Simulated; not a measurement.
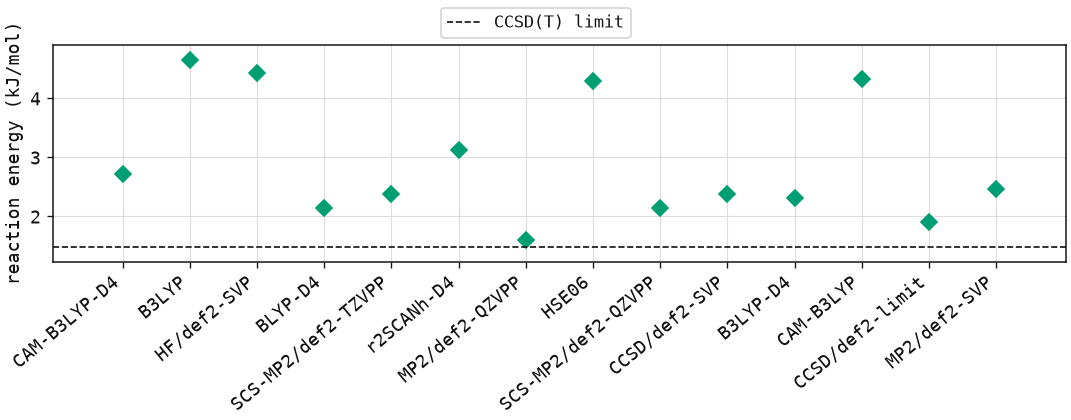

Electronic reaction energy of GaSiH₅O ([SiH3][O][GaH2]) + GaH₂OBr ([OH][GaH][Br]) → GaSiH₄OBr ([SiH3][O][GaH][Br]) + GaH₃O ([OH][GaH2]) (SMILES in brackets) at several levels (functionals in def2-TZVPP unless a basis is named), isolated molecules at PBE0-D4 triple-zeta geometries, minima by their frequencies, no zero-point or thermal terms. The line is frozen-core CCSD(T) at the basis limit (MP2 extrapolated from triple and quadruple zeta, plus CCSD(T) less MP2 in a smaller set). No dispersion term is added to B3LYP, HSE06 and CAM-B3LYP. The distance of HF/def2-SVP, SCS-MP2/def2-TZVPP, MP2/def2-QZVPP, SCS-MP2/def2-QZVPP, CCSD/def2-SVP and MP2/def2-SVP to the limit includes basis error.

Which level comes closest to the line (CCSD(T) limit), and which misses most?

Closest MP2/def2-QZVPP (1.6 kJ/mol), against 1.5 kJ/mol; farthest B3LYP (4.7 kJ/mol).

Give the values.

```tsv
level	kJ/mol	less CCSD(T) limit
CAM-B3LYP-D4	2.7	1.2
B3LYP	4.7	3.2
HF/def2-SVP	4.4	2.9
BLYP-D4	2.1	0.7
SCS-MP2/def2-TZVPP	2.4	0.9
r2SCANh-D4	3.1	1.6
MP2/def2-QZVPP	1.6	0.1
HSE06	4.3	2.8
SCS-MP2/def2-QZVPP	2.1	0.7
CCSD/def2-SVP	2.4	0.9
B3LYP-D4	2.3	0.8
CAM-B3LYP	4.3	2.8
CCSD/def2-limit	1.9	0.4
MP2/def2-SVP	2.5	1.0
CCSD(T) limit	1.5	0.0
```

Note: no scalar relativity up to krypton; outer-core shells are correlated without core-valence functions, which makes the correlated values less sure; one conformer of each flexible molecule.
